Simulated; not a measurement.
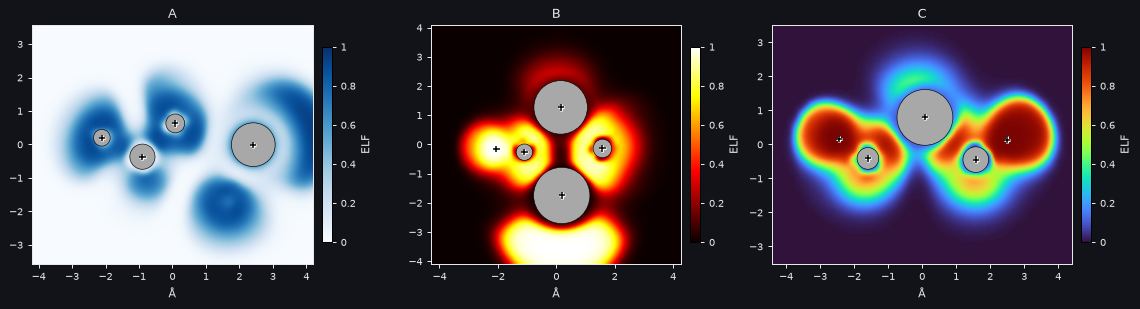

The electron localisation function of 3 systems, each on a plane through atoms (crosses mark nuclei in the plane; grey discs cover the cores).

Computed with an electronic-structure code, isolated molecule in a Gaussian basis; Kohn-Sham density functional theory, functional PBE0.

System 1: CH3F3OSn, the plane of atoms C1, O5 and Sn6. Geometry: PBE0-D3(BJ)/def2-SVP; core potentials replace the inner electrons of Sn.

```xyz
9

C     1.8458   -0.5900    2.3472
F     2.3812   -1.2728    3.3855
F     0.1113    1.0959    0.7052
F     1.5527    2.8782    2.5167
O     2.5522    0.6016    2.1612
Sn    1.7047    2.2536    0.6159
H     1.9582   -1.1792    1.4249
H     0.7830   -0.3884    2.5504
H     2.2875    1.2622    2.8412
```

System 2: CH8GeN (charge +1), the plane of atoms Ge2, N3 and H10. Geometry: B3LYP/6-31G*.

| atom | x (Å) | y (Å) | z (Å) |
| --- | --- | --- | --- |
| C | 1.4040 | 0.2718 | 1.8883 |
| Ge | 0.1217 | -0.3993 | 0.5912 |
| N | 1.1340 | -0.3520 | -1.2096 |
| H | 1.6985 | 1.2973 | 1.6516 |
| H | 2.2845 | -0.3739 | 1.9370 |
| H | 0.9176 | 0.2687 | 2.8693 |
| H | -1.0604 | 0.5066 | 0.2175 |
| H | -0.2179 | -1.8963 | 0.6278 |
| H | 1.9716 | -0.9419 | -1.1921 |
| H | 0.5394 | -0.6904 | -1.9728 |
| H | 1.4325 | 0.5971 | -1.4547 |

System 3: GaH5MgNO (doublet), the plane of atoms N3, Mg2 and O4. Geometry: B3LYP-D3(BJ)/def2-SVP.

```yaml
atoms:
  - { symbol: Ga, position_ang: [1.6274, -0.6667, 1.4156] }
  - { symbol: Mg, position_ang: [0.9840, 2.2779, 1.2837] }
  - { symbol: N, position_ang: [0.9567, 0.7046, 2.7175] }
  - { symbol: O, position_ang: [1.6324, 0.8334, 0.1319] }
  - { symbol: H, position_ang: [1.5734, 0.8160, 3.5262] }
  - { symbol: H, position_ang: [0.0435, 0.4629, 3.1104] }
  - { symbol: H, position_ang: [3.1175, -1.0693, 1.7320] }
  - { symbol: H, position_ang: [0.4848, -1.6746, 1.0141] }
  - { symbol: H, position_ang: [1.9072, 0.7274, -0.7847] }
```

Q: Which map belongs to which system?

A: Panel A is system 1, CH3F3OSn: the plane holds C, F, O and Sn. C–F (1.35 Å): the ELF peaks at about 0.85 between the atoms; a shared but strongly polarised pair. Panel B is system 3, GaH5MgNO: the plane holds Ga, Mg, N, O and H. Mg–O (1.96 Å): the ELF peaks at about 0.85 in the valence shell of O, 0.6 Å from its nucleus, and is about 0.30 at the midpoint (an ionic contact with no shared pair). Panel C is system 2, CH8GeN: the plane holds C, Ge, N and H. C–Ge (1.94 Å): the ELF peaks at about 0.90 between the atoms: a shared electron pair.

Run times: 3 timed runs behind this (inputs of 9 to 11 atoms) needed 6 to 14 s of wall time each, on 2 threads of Arm Neoverse V1 or Arm Neoverse V2. Launch command: `dft run input.yaml --threads 2 --pin off --max-ram 4350MiB --events-out events.jsonl --progress --plain --runs-dir runs`. The hosts were shared, and the program was a development build.
